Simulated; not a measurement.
# C4H7ClO: what the fields show

Input

```
crystal:
  periodic: [false, false, false]
  atoms:
    - { symbol: C, position_ang: [0.655, -2.561, -0.4163] }
    - { symbol: C, position_ang: [0.8269, -1.2653, -0.0241] }
    - { symbol: Cl, position_ang: [2.2026, -0.9514, 0.9313] }
    - { symbol: O, position_ang: [0.0243, -0.2635, -0.4237] }
    - { symbol: C, position_ang: [-0.013, 0.9221, 0.328] }
    - { symbol: C, position_ang: [-1.1574, 1.8301, -0.1208] }
    - { symbol: H, position_ang: [1.2941, -3.3303, -0.1559] }
    - { symbol: H, position_ang: [-0.2159, -2.7296, -1.0522] }
    - { symbol: H, position_ang: [-0.39132, 0.1289, -1.23202] }
    - { symbol: H, position_ang: [-0.14, 0.7101, 1.4355] }
    - { symbol: H, position_ang: [-1.0723, 2.0376, -1.1663] }
    - { symbol: H, position_ang: [-2.0987, 1.3144, 0.0327] }
    - { symbol: H, position_ang: [-1.2224, 2.7817, 0.4221] }
basis:
  gaussian: { orbitals: "6-31G*" }
hamiltonian:
  xc: pbe
relax:
  f_tol: 0.02
  max_steps: 50
output:
  orbitals: {}
```

Launched as:

```sh
dft run input.yaml --threads 2 --pin off --max-ram 3072MiB --backend cpu --events-out ev --progress --plain --runs-dir out
```

The fields are those of the run's last geometry, not of the input's.

Method: RKS PBE/6-31G*.

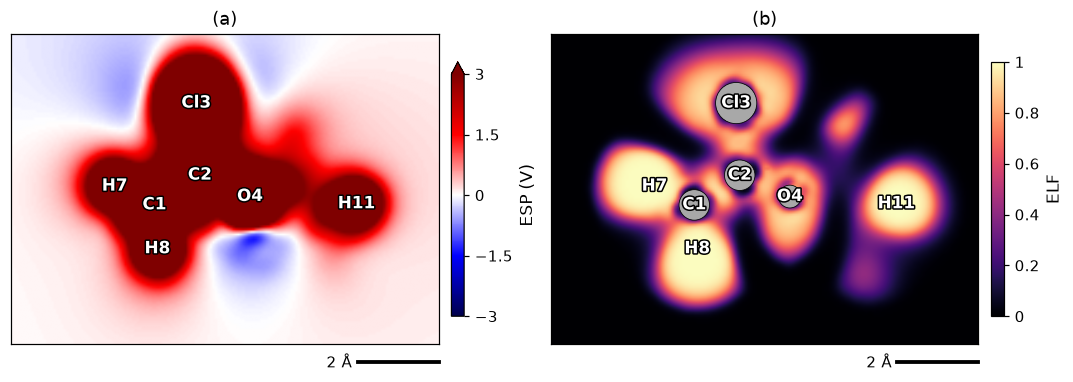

Figure 1. (a) electrostatic potential; (b) electron localisation function on the plane of atoms C1, C2 and O4. Grey discs cover the atomic cores in the ELF map.

**Read the bonding off the picture.**

The plane passes through C, Cl, O and H nuclei. C–C (1.34 Å): the ELF peaks at about 0.90 between the atoms; a short, multiple covalent bond. C–O (1.35 Å): the ELF peaks at about 0.85 between the atoms: a shared but strongly polarised pair. C–Cl (1.79 Å): the ELF peaks at about 0.85 between the atoms: a covalent bond. C–H (1.09 Å): the ELF climbs to about 1 towards the hydrogen, as it does in any bond to H (a covalent bond by its length). The ELF also peaks beside O4 and Cl3, away from the bonds: lone-pair regions. In this plane, outside the dense part of the molecule, the potential is most negative (−1.2 V) near O4.

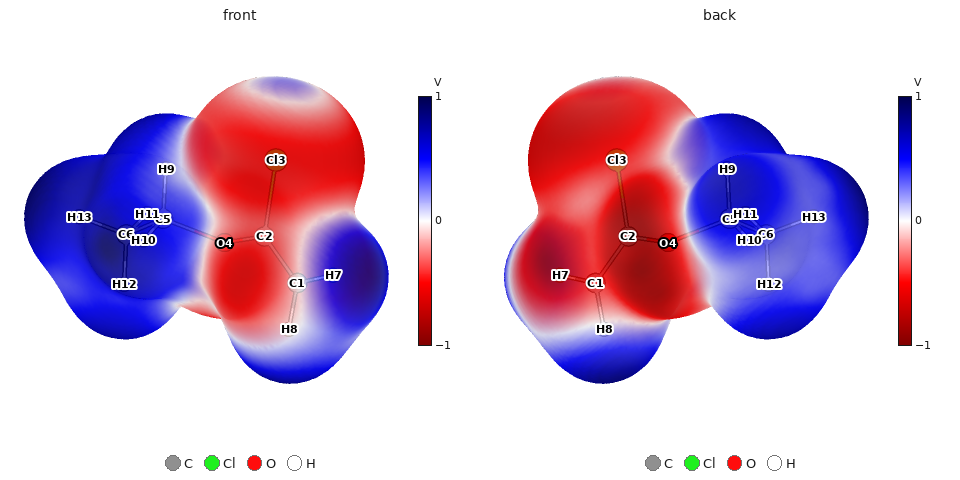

Figure 2. The electrostatic potential painted on the density surface at 0.002 e/bohr³, seen from the front and from behind; red is negative and blue positive.

**Where is the surface potential most negative and most positive?**

The most negative region (about −0.9 V) lies over O4, the most positive (about +0.9 V) over H8, H10 and H13. Cl3 shows a σ-hole: about +0.2 V at the tip opposite its bond, against about −0.4 V on its flanks.

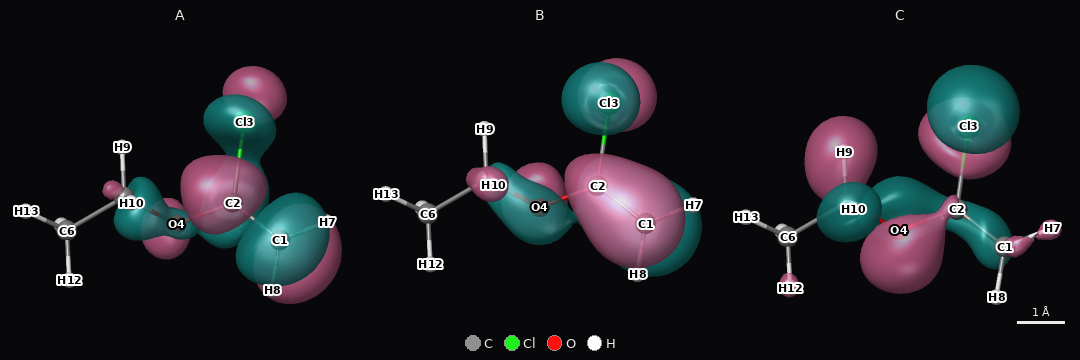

Figure 3. Three frontier orbitals at ±0.1 Å⁻³ᐟ² (teal and pink are the two phases), in no order.

**Order the three orbitals by energy and name them.**

C is the HOMO−1 (−6.89 eV). Its weight (Hirshfeld) is mainly on O4 (about 40 %), Cl3 (about 30 %) and C5 (about 10 %); largely a combination of lone pairs on O4 and Cl3. B is the HOMO (−5.57 eV). It lies mainly on C1 (about 40 %), C2 (about 20 %), O4 (about 15 %) and Cl3 (about 15 %). A is the LUMO (−0.49 eV). Its weight (Hirshfeld) is mainly on C1 (about 35 %), C2 (about 35 %), Cl3 (about 10 %) and O4 (about 5 %); π-antibonding (π*) across C1–C2.

**What is the HOMO–LUMO gap?**

5.08 eV between the orbital energies.

Run time: the PBE/6-31G* relaxation behind this (13 atoms in its input) needed 91 s on 2 threads of Arm Neoverse V2, with a peak memory of 0.15 GiB. The host was shared, so the time is rough. The program was a development build.
